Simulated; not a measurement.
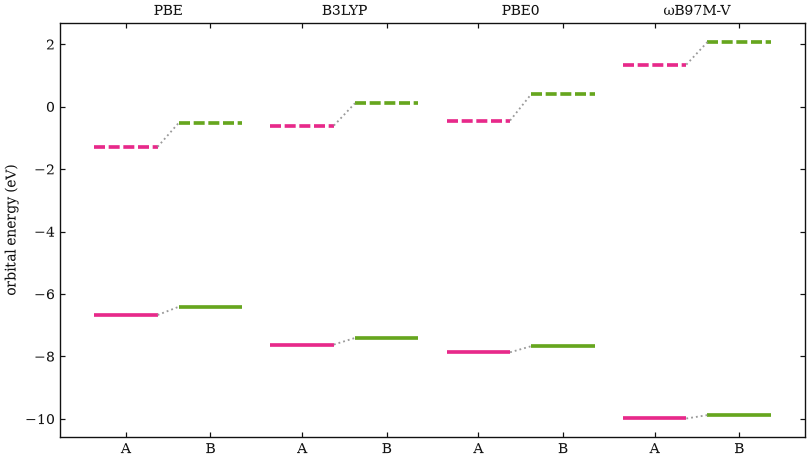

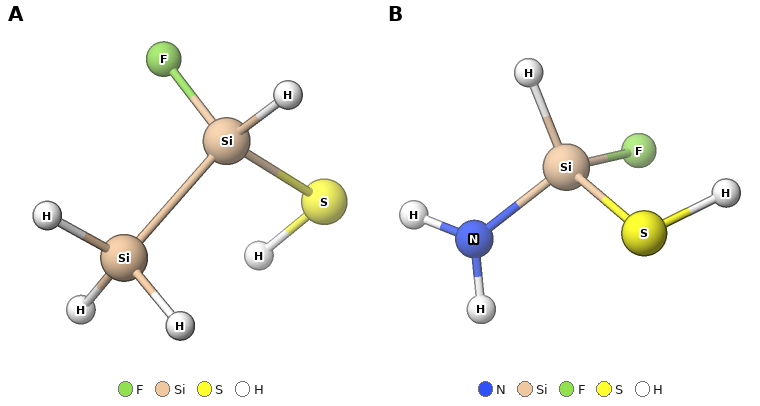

One change: A, Si₂H₅SF (SMILES F[Si@@H]([SiH3])S), becomes B, SiNH₄SF (SMILES N[Si@H](F)S). SiH₃ on Si is replaced by NH₂. HOMO (solid) and LUMO (dashed) computed in def2-TZVPP at PBE0-D4/def2-TZVP geometries, both minima by their frequencies, gas phase. Empty levels above zero depend strongly on the basis.

**What does the change do to HOMO and LUMO?**

PBE: the HOMO rises by 0.26 eV, the LUMO rises by 0.77 eV, and the separation goes from 5.39 to 5.89 eV. B3LYP: the HOMO rises by 0.21 eV, the LUMO rises by 0.72 eV, and the separation goes from 7.01 to 7.52 eV. PBE0: the HOMO rises by 0.20 eV, the LUMO rises by 0.85 eV, and the separation goes from 7.42 to 8.07 eV. ωB97M-V: the HOMO rises by 0.11 eV, the LUMO rises by 0.72 eV, and the separation goes from 11.33 to 11.95 eV.

**Do the functionals agree on the effect?**

They agree on the direction for both levels; the HOMO shift lies between 0.11 and 0.26 eV and the LUMO shift between 0.72 and 0.85 eV, while the separations themselves differ by up to 6.1 eV between functionals.
